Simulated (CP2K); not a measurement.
# Core excitations of acrylonitrile, part 3 of 3

Aim: the absorption lines of gas-phase acrylonitrile (C K and N K edges), atom by atom, and how they depend on functional, basis and the core-level correction.

CP2K 2026.2; core excitations of acrylonitrile by linear-response TDDFT with core-valence separation.

So far. Step 7 (Another functional, N K edge): Against PBEh(45%) in aug-cc-pVDZ, the leading line moves by +4.90 eV, to 399.90 eV; the strength of N4's goes from 0.0464 to 0.0561. The next line of N4 over the strength cut lies 0.47 eV higher, against 0.71. Step 8 (Another basis, C K edge): Against PBEh(45%) in aug-cc-pVDZ, the leading lines move by -0.29 eV (C1, to 280.17), -0.29 eV (C2, to 281.04) and -0.29 eV (C3, to 281.57); the strength of C1's goes from 0.0547 to 0.0574.

## Step 9: Another basis, N K edge (continued)

Level of this step: core excitations by linear-response TDDFT with core-valence separation, all-electron GAPW, PBEh(45%) (CP2K).

Against PBEh(45%) in aug-cc-pVDZ, the leading line moves by +0.08 eV, to 395.08 eV.

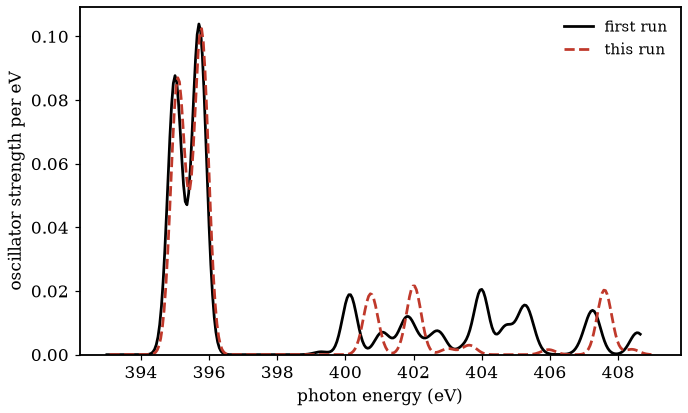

This run beside the first.

## Step 10: Full TDDFT, C K edge

Changed: the Tamm–Dancoff approximation dropped. The orbitals of the earlier run with this functional and basis are copied in, so most of the SCF is skipped.

The input, run.inp:

```
&GLOBAL
  PROJECT mol
  RUN_TYPE ENERGY
  PRINT_LEVEL LOW
  PREFERRED_DIAG_LIBRARY SCALAPACK
&END GLOBAL
&FORCE_EVAL
  &DFT
    BASIS_SET_FILE_NAME EMSL_BASIS_SETS
    POTENTIAL_FILE_NAME POTENTIAL
    AUTO_BASIS RI_XAS MEDIUM
    CHARGE 0
    &MGRID
      CUTOFF 300
      REL_CUTOFF 50
      NGRIDS 5
    &END MGRID
    &QS
      METHOD GAPW
    &END QS
    &POISSON
      PERIODIC NONE
      PSOLVER WAVELET
    &END POISSON
    &SCF
      SCF_GUESS RESTART
      EPS_SCF 1.0E-07
      MAX_SCF 60
    &END SCF
    &XC
      &XC_FUNCTIONAL
        &HYB_GGA_XC_PBEH
          _BETA 0.45
        &END HYB_GGA_XC_PBEH
      &END XC_FUNCTIONAL
      &HF
        FRACTION 0.45
        &MEMORY
          MAX_MEMORY 3000
        &END MEMORY
      &END HF
    &END XC
    &XAS_TDP
      &DONOR_STATES
        DEFINE_EXCITED BY_INDEX
        ATOM_LIST 1 2 3
        STATE_TYPES 1s 1s 1s
        N_SEARCH 4
        LOCALIZE
      &END DONOR_STATES
      TAMM_DANCOFF F
      N_EXCITED 30
      GRID C 150 200
      &KERNEL
        RI_REGION 3
        &XC_FUNCTIONAL
          &HYB_GGA_XC_PBEH
            _BETA 0.45
          &END HYB_GGA_XC_PBEH
        &END XC_FUNCTIONAL
        &EXACT_EXCHANGE
          FRACTION 0.45
        &END EXACT_EXCHANGE
      &END KERNEL
    &END XAS_TDP
    &LOCALIZE
    &END LOCALIZE
  &END DFT
  &SUBSYS
    &CELL
      ABC 13 13 13
      PERIODIC NONE
    &END CELL
    &TOPOLOGY
      &CENTER_COORDINATES
      &END CENTER_COORDINATES
    &END TOPOLOGY
    &COORD
      C    -1.032363    0.256533   -0.015272
      C     0.099160   -0.466320   -0.037586
      C     1.401162    0.108661    0.058734
      N     2.480120    0.548195    0.137375
      H    -1.016850    1.341457    0.078024
      H    -2.001287   -0.234433   -0.090466
      H     0.070058   -1.554092   -0.130809
    &END COORD
    &KIND C
      BASIS_SET aug-cc-pVDZ
      POTENTIAL ALL
    &END KIND
    &KIND N
      BASIS_SET aug-cc-pVDZ
      POTENTIAL ALL
    &END KIND
    &KIND H
      BASIS_SET aug-cc-pVDZ
      POTENTIAL ALL
    &END KIND
  &END SUBSYS
&END FORCE_EVAL
```

Command:

```console
$ OMP_NUM_THREADS=2 cp2k.psmp -i run.inp -o run.out
```

Numbers of over 12 decimals in the logs are rounded to 6 here.

The program printed:

```text
 [... SCF ...]
 Total energy:                                              -170.650760
 [...]
  # Start of calculations for donor state of type 1s for atom   2 of kind C
    The following localized MO(s) have been associated with the donor state(s)
    based on the overlap with the components of a minimal STO basis:
                                             Spin   MO index     overlap(sum)
                                                1          2          0.98953
[...]
Mulliken population analysis retricted to the associated MO(s) yields:
                                                  Spin  MO index     charge
                                                     1         4      0.988
    Calculations done:
    First singlet XAS excitation energy (eV):                280.460895
  !===========================================================================!
  !     End of TDDFPT driven X-rays absorption spectroscopy calculations      !
  !===========================================================================!
 ENERGY| Total FORCE_EVAL ( QS ) energy [hartree]           -170.650760
```

The job ended after 19 s (2 threads of Arm Neoverse V1, shared host; peak memory 1.3 GiB).

Against PBEh(45%) in aug-cc-pVDZ, the leading lines stay where they were.

## Step 11: The C K edge level by level

| level | exact exchange (%) | C1 (eV) | C2 (eV) | C3 (eV) |
| --- | --- | --- | --- | --- |
| PBEh(45%) | 45 | 280.46 | 281.33 | 281.86 |
| PBEh(45%) + GW2X | 45 | 286.56 | 287.40 | 288.52 |

Leading lines.

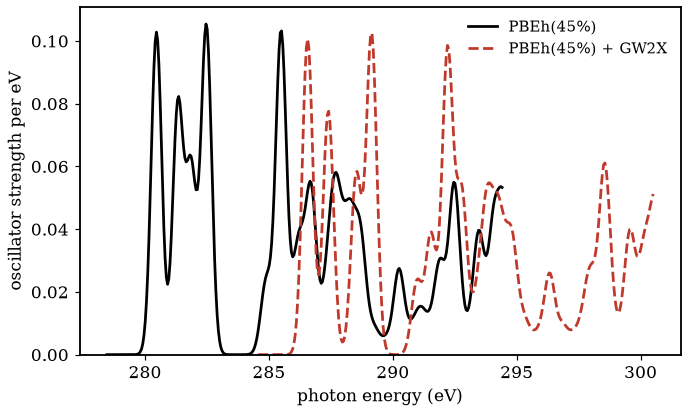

The spectrum at each level.

## Step 12: The N K edge level by level

| level | exact exchange (%) | N4 (eV) |
| --- | --- | --- |
| PBEh(45%) | 45 | 395.00 |
| PBEh(60%) | 60 | 399.90 |
| PBEh(45%) + GW2X | 45 | 400.31 |

Leading lines.

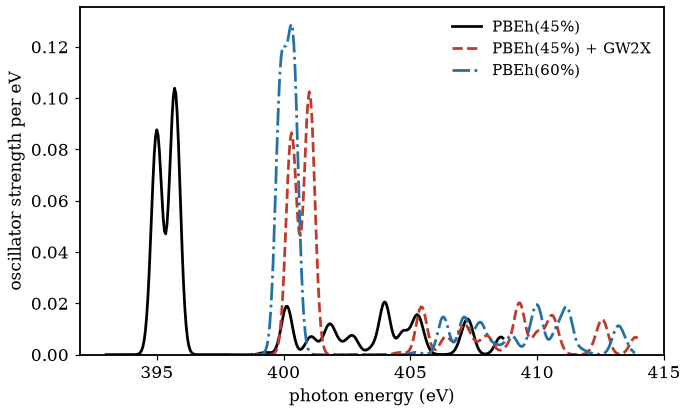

The spectrum at each level.

## Step 13: What came out

```yaml
c_1s_ionisation_energy_pbeh_45_gw2x: C1 293.40, C2 293.74 and C3 294.06 eV
n_1s_ionisation_energy_pbeh_45_gw2x: N4 406.19 eV
c_k_edge_leading_lines_pbeh_45_gw2x: C1 286.56 eV, C2 287.40 eV and C3 288.52 eV
n_k_edge_leading_lines_pbeh_45_gw2x: N4 400.31 eV
```

What this shows: At PBEh(45%) + GW2X the leading lines run from C1 (bonded to C and 2 H) to C3 (bonded to C and N) over 1.96 eV. At the N K edge the leading line of N4 moves from 395.0 eV (PBEh(45%)) to 399.9 eV (PBEh(60%)); with GW2X it lies at 400.3 eV (PBEh(45%)). Not shown: BHandHLYP at the C K edge, which gave a spurious low root or one that runs against the share of exact exchange. Lines are vertical, at one geometry, with no vibrational structure. GW2X ionisation energies and lines can be off by 1 to 2 eV either way, and a good line position may hide errors that cancel. These values hold no scalar relativity, about 0.1 eV for C 1s. Rydberg lines, and the discretised continuum above threshold, depend on the basis and the box.

[Banner, clock and machine lines of the logs are left out without a mark of their own.]

[Logs are printed without paths, hosts, clocks, repeated set-up lines and the standing remarks that a program may print on its own settings, such as how far it seeks lower states.]

[Hosts, paths, dates, database ids (printed as entryN), source tags and the programs' standing remarks are cut or masked in the printed files.]
